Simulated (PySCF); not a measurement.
```yaml
atoms:
  - { symbol: O, position_ang: [-1.4133, 0.0586, -0.0011] }
  - { symbol: B, position_ang: [-0.2087, 0.0681, -0.0130] }
  - { symbol: Br, position_ang: [1.6286, 0.0814, -0.0309] }
```

Geometry: PBE0-D3(BJ)/def2-SVP.

The calculation used B3LYP/def2-SVPD, SCF density, gas phase in PySCF 2.14.0.

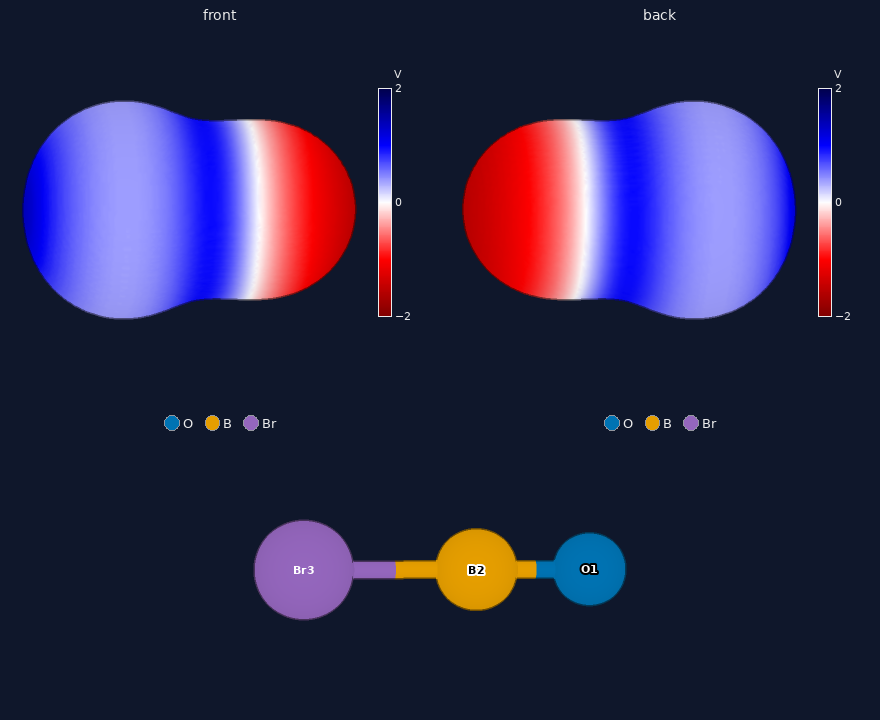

BBrO (SMILES O=BBr). The electrostatic potential painted on the density surface at 0.001 e/bohr³, seen from the front and from behind; red is negative and blue positive. The bare structure is drawn below in the same view.

**Describe the electrostatic potential map.**

The most negative region (about −1.5 V) lies over O1, the most positive (about +1.3 V) over Br3. Br3 shows a σ-hole: about +1.3 V at the tip opposite its bond, against about +0.4 V on its flanks. O1 is a likely acceptor of a hydrogen bond.

**What dipole moment does the calculation give?**

Its dipole moment is 3.05 D.

Run time: the TDDFT B3LYP/def2-SVPD run behind this (3 atoms in its input) took 5.7 s of wall time on one thread of AMD EPYC 7R43, with a peak memory of 0.36 GiB. The host was shared with other jobs, which can slow a run.
